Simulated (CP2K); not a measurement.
**[BPH5]− (SMILES [BH3-]P): MNDO**

What is the vertical ionisation energy of [BPH5]− at MNDO? 

Program for the calculation: CP2K 2026.2.

1 further run of the same task is left out (set aside as unsound or not needed).

### 1 The molecule

[BPH5]− has 7 atoms, charge -1, and is taken as a singlet. As SMILES, `[BH3-]P`. Geometry: relaxed at GFN2-xTB.

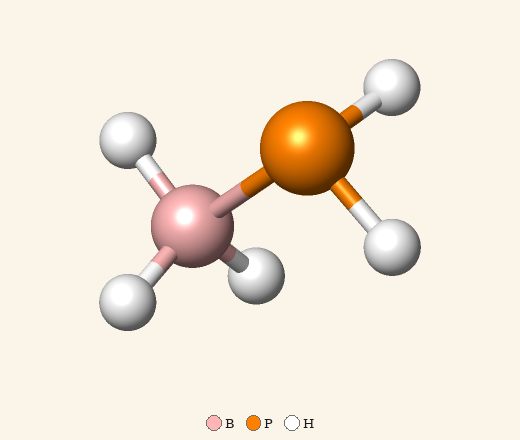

Viewed from a chosen angle; boron pink, phosphorus orange, hydrogen white.

### 2 Energy and gradient at MNDO

Contents of molecule.xyz:

```xyz
7

B     -0.506120    -0.519900    -0.363840
P      0.697480     0.300190     0.995330
H     -1.584360    -0.644230     0.174420
H     -0.027360    -1.601150    -0.627340
H     -0.557520     0.205550    -1.330350
H      0.219110     1.599520     0.971100
H      1.758760     0.660030     0.180690
```

Contents of qs.inp:

```
&GLOBAL
   PROJECT qs
   RUN_TYPE ENERGY_FORCE
   PRINT_LEVEL MEDIUM
&END GLOBAL

&FORCE_EVAL
   METHOD QS
   &DFT
      CHARGE -1
      MULTIPLICITY 1
      &QS
         METHOD MNDO
         EPS_DEFAULT 1.0E-10
         &SE
            &COULOMB
               CUTOFF [angstrom] 50
               RC_RANGE [angstrom] 0
            &END COULOMB
            &EXCHANGE
               CUTOFF [angstrom] 50
               RC_RANGE [angstrom] 0
            &END EXCHANGE
         &END SE
      &END QS
      &POISSON
         PERIODIC NONE
         POISSON_SOLVER ANALYTIC
      &END POISSON
      &SCF
         SCF_GUESS ATOMIC
         EPS_SCF 1.0E-06
         MAX_SCF 40
         &OT ON
            MINIMIZER DIIS
            PRECONDITIONER FULL_ALL
         &END OT
         &OUTER_SCF
            EPS_SCF 1.0E-06
            MAX_SCF 8
         &END OUTER_SCF
      &END SCF
      &PRINT
         &MOMENTS
            PERIODIC F
            REFERENCE COM
            MAX_MOMENT 1
         &END MOMENTS
         &MO_CUBES
            NLUMO 3
            NHOMO -1
            WRITE_CUBE F
         &END MO_CUBES
         &HIRSHFELD OFF
         &END HIRSHFELD
      &END PRINT
   &END DFT
   &SUBSYS
      &CELL
         ABC [angstrom] 15.3 15.2 14.3
         PERIODIC NONE
      &END CELL
      &TOPOLOGY
         COORD_FILE_NAME molecule.xyz
         COORD_FILE_FORMAT XYZ
         &CENTER_COORDINATES
         &END CENTER_COORDINATES
      &END TOPOLOGY
   &END SUBSYS
   &PRINT
      &FORCES ON
      &END FORCES
   &END PRINT
&END FORCE_EVAL
```

Started as:

```sh
$ OMP_NUM_THREADS=1 cp2k.psmp qs.inp > qs.out
```

Output:

```text
CP2K| version string:                                       CP2K version 2026.2
[...]
 GLOBAL| Method name                                                        CP2K
[...]
 GLOBAL| Run type                                                   ENERGY_FORCE
[...]
                             - Atoms:                                          7
[...]
                             - Spherical basis functions:                     13
[...]
 Number of electrons:                                                         14
[...]
     1 OT DIIS     0.15E+00    0.0     0.44309587        -8.4686028259 -8.47E+00
[...]
     4 OT DIIS     0.15E+00    0.0     0.00000032       -11.0013868317 -5.38E-11
  *** SCF run converged in     4 steps ***
  Core-core repulsion energy [eV]:                            418.01046575066709
  Core Hamiltonian energy [eV]:                              -447.50983439766333
  Two-electron integral energy [eV]:                         -539.72718277002764
  Electronic energy [eV]:                                    -717.37342578267715
  Total energy [eV]:                                         -299.36296003200999
  Atomic reference energy [eV]:                               297.26560547715263
  Heat of formation [kcal/mol]:                               -48.36614886478082
[...]
 SE_DIPOLE| Moment [Debye]         -2.18022094      -2.16953258      -1.65194230
 SE_DIPOLE| Derivative [a.u.]       0.00000000       0.00000000       0.00000000
 *** WARNING in qs_scf_post_se.F:140 :: Printing of MO cube files not ***
 *** implemented for Semi-Empirical method.                           ***
 ENERGY| Total FORCE_EVAL ( QS ) energy [hartree]            -11.001386831708116
 FORCES| Atomic forces [hartree/bohr]
 FORCES|   Atom     x               y               z               |f|
 FORCES|      1  1.09140891E-02  3.50957232E-03  1.67326989E-02   2.02834329E-02
 FORCES|      2 -1.27180418E-02  1.37359836E-02 -4.11442535E-02   4.52026042E-02
 FORCES|      3  1.76180347E-02  3.56989853E-03 -9.24043945E-03   2.02120025E-02
 FORCES|      4 -6.96582801E-03  1.86412755E-02  3.41198400E-03   2.01906302E-02
 FORCES|      5  1.04360273E-03 -1.09662348E-02  1.51819815E-02   1.87573978E-02
 FORCES|      6  3.00671547E-03 -1.89506468E-02  3.49814258E-03   1.95039574E-02
 FORCES|      7 -1.28985722E-02 -9.53984842E-03  1.15598859E-02   1.97740445E-02
 FORCES| Sum    -1.38777878E-17 -5.55111512E-17 -4.16333634E-17
 FORCES| Total atomic force                                       7.07631108E-17
[...]
```

Run time: 0.89 s. Hardware: 1 thread of Arm Neoverse N1, shared host; peak memory 0.14 GiB.

### 3 Doublet neutral BPH5 at the same level

molecule.xyz is that of step 2.

Contents of run.inp:

```
&GLOBAL
 PROJECT run
 RUN_TYPE ENERGY_FORCE
 PRINT_LEVEL MEDIUM
&END GLOBAL

&FORCE_EVAL
 METHOD QS
 &DFT
  MULTIPLICITY 2
  UKS T
  &QS
   METHOD MNDO
   EPS_DEFAULT 1.0E-10
   &SE
    &COULOMB
     CUTOFF [angstrom] 50
     RC_RANGE [angstrom] 0
    &END COULOMB
    &EXCHANGE
     CUTOFF [angstrom] 50
     RC_RANGE [angstrom] 0
    &END EXCHANGE
   &END SE
  &END QS
  &POISSON
   PERIODIC NONE
   POISSON_SOLVER ANALYTIC
  &END POISSON
  &SCF
   SCF_GUESS ATOMIC
   EPS_SCF 1.0E-06
   MAX_SCF 80
   ADDED_MOS 4
   &DIAGONALIZATION
    ALGORITHM STANDARD
   &END DIAGONALIZATION
   &MIXING
    METHOD DIRECT_P_MIXING
    ALPHA 0.4
   &END MIXING
  &END SCF
  &PRINT
   &MOMENTS
    PERIODIC F
    REFERENCE COM
    MAX_MOMENT 1
   &END MOMENTS
   &MO ON
    ENERGIES T
    OCCUPATION_NUMBERS T
    NDIGITS 6
    &EACH
     QS_SCF 0
    &END EACH
    ADD_LAST NUMERIC
   &END MO
   &HIRSHFELD OFF
   &END HIRSHFELD
  &END PRINT
 &END DFT
 &SUBSYS
  &CELL
   ABC 15.3 15.2 14.3
   PERIODIC NONE
  &END CELL
  &TOPOLOGY
   COORD_FILE_NAME molecule.xyz
   COORD_FILE_FORMAT XYZ
   &CENTER_COORDINATES
   &END CENTER_COORDINATES
  &END TOPOLOGY
 &END SUBSYS
 &PRINT
  &FORCES ON
  &END FORCES
 &END PRINT
&END FORCE_EVAL
```

Started as:

```sh
$ OMP_NUM_THREADS=1 cp2k.psmp -i run.inp > run.out 2>&1
```

Output:

```text
CP2K| version string:                                       CP2K version 2026.2
[...]
 GLOBAL| Method name                                                        CP2K
[...]
 GLOBAL| Run type                                                   ENERGY_FORCE
[...]
                             - Atoms:                                          7
[...]
                             - Spherical basis functions:                     13
[...]
 Number of electrons:                                                          7
[...]
     1 P_Mix/Diag. 0.40E+00    0.0     0.43493762        -7.7416769561 -7.74E+00
[...]
    23 DIIS/Diag.  0.35E-06    0.0     0.00000039       -10.8443454159 -9.31E-12
  *** SCF run converged in    23 steps ***
  Core-core repulsion energy [eV]:                            418.01046575066709
  Core Hamiltonian energy [eV]:                              -416.27221512868073
  Two-electron integral energy [eV]:                         -593.65579281503892
  Electronic energy [eV]:                                    -713.10011153620019
  Total energy [eV]:                                         -295.08964578553304
  Atomic reference energy [eV]:                               297.26560547715263
  Heat of formation [kcal/mol]:                                50.17882652453675
[...]
 SE_DIPOLE| Moment [Debye]         -2.61571033      -2.41854483      -2.20049460
 SE_DIPOLE| Derivative [a.u.]       0.00000000       0.00000000       0.00000000
 ENERGY| Total FORCE_EVAL ( QS ) energy [hartree]            -10.844345415916184
 FORCES| Atomic forces [hartree/bohr]
 FORCES|   Atom     x               y               z               |f|
 FORCES|      1 -3.47302149E-02 -4.49481764E-02 -1.40044636E-02   5.85034306E-02
 FORCES|      2 -6.93271263E-03  3.67870715E-02 -5.75402305E-02   6.86456791E-02
 FORCES|      3  2.47086513E-02  8.17185255E-03 -1.27026421E-03   2.60559052E-02
 FORCES|      4 -6.15855031E-05  2.33683446E-02  1.14915572E-02   2.60411062E-02
 FORCES|      5  1.63481629E-02  4.67322312E-03  2.62344320E-02   3.12625474E-02
 FORCES|      6  7.64660772E-03 -1.83565160E-02  1.37952997E-02   2.42021194E-02
 FORCES|      7 -6.97890896E-03 -9.69579939E-03  2.12936694E-02   2.44158566E-02
 FORCES| Sum    -1.17961196E-16 -1.66533454E-16 -1.38777878E-16
 FORCES| Total atomic force                                       2.46794519E-16
[...]
```

Wall time 0.5 s (1 thread of Arm Neoverse N1, shared host); peak memory 0.14 GiB.

### 4 Summary of results

Level: MNDO.

| quantity | value |
| --- | --- |
| singlet [BPH5]−: total energy | -11.00139 Eh |
| singlet [BPH5]−: heat of formation at this unrelaxed shape | -48.4 kcal/mol |
| singlet [BPH5]−: largest force on an atom | 2.324 eV/Å |
| doublet neutral BPH5: total energy | -10.84435 Eh |
| doublet neutral BPH5: dipole moment | 4.19 D |
| doublet neutral BPH5: HOMO energy (highest over α and β) | -11.79 eV |
| doublet neutral BPH5: LUMO energy (lowest over α and β) | -4.05 eV |
| doublet neutral BPH5: heat of formation at this unrelaxed shape | 50.2 kcal/mol |
| doublet neutral BPH5: largest force on an atom | 3.530 eV/Å |
| vertical detachment energy (to the doublet neutral) | 4.273 eV |

What this shows: The vertical ionisation energy comes to 4.27 eV (412 kJ/mol). The largest force (singlet [BPH5]−) is 2.32 eV/Å: the shape isn't a stationary point for this species at this level.
